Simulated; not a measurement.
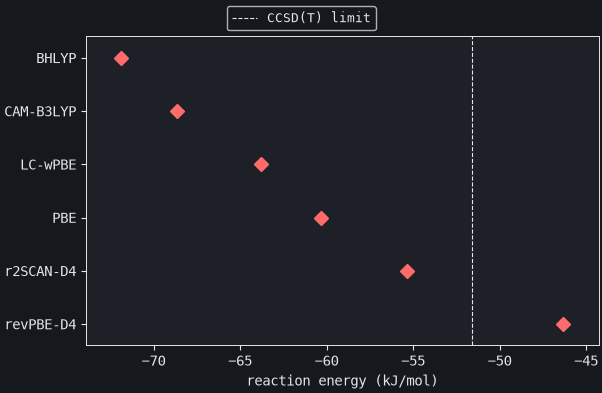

Electronic reaction energy of C₂H₇AsO (OCC[AsH2]) + H₂ ([H][H]) → AsH₃ ([AsH3]) + C₂H₆O (CCO) (SMILES in brackets) at several levels (functionals in def2-TZVPP unless a basis is named), isolated molecules at PBE0-D4 triple-zeta geometries, minima by their frequencies, no zero-point or thermal terms. The line is frozen-core CCSD(T) at the basis limit (MP2 extrapolated from triple and quadruple zeta, plus CCSD(T) less MP2 in a smaller set). No dispersion term is added to BHLYP, CAM-B3LYP, LC-wPBE and PBE.

**What range do the values span, the line included?**

From −71.9 kJ/mol (BHLYP) to −46.3 kJ/mol (revPBE-D4).

**Give the values.**

| level | kJ/mol | less CCSD(T) limit |
| --- | --- | --- |
| BHLYP | −71.9 | −20.3 |
| CAM-B3LYP | −68.6 | −17.0 |
| LC-wPBE | −63.8 | −12.2 |
| PBE | −60.3 | −8.7 |
| r2SCAN-D4 | −55.4 | −3.8 |
| revPBE-D4 | −46.3 | 5.3 |
| CCSD(T) limit | −51.6 | 0.0 |

Note: no scalar relativity up to krypton; outer-core shells are correlated without core-valence functions, which makes the correlated values less sure; one conformer of each flexible molecule.
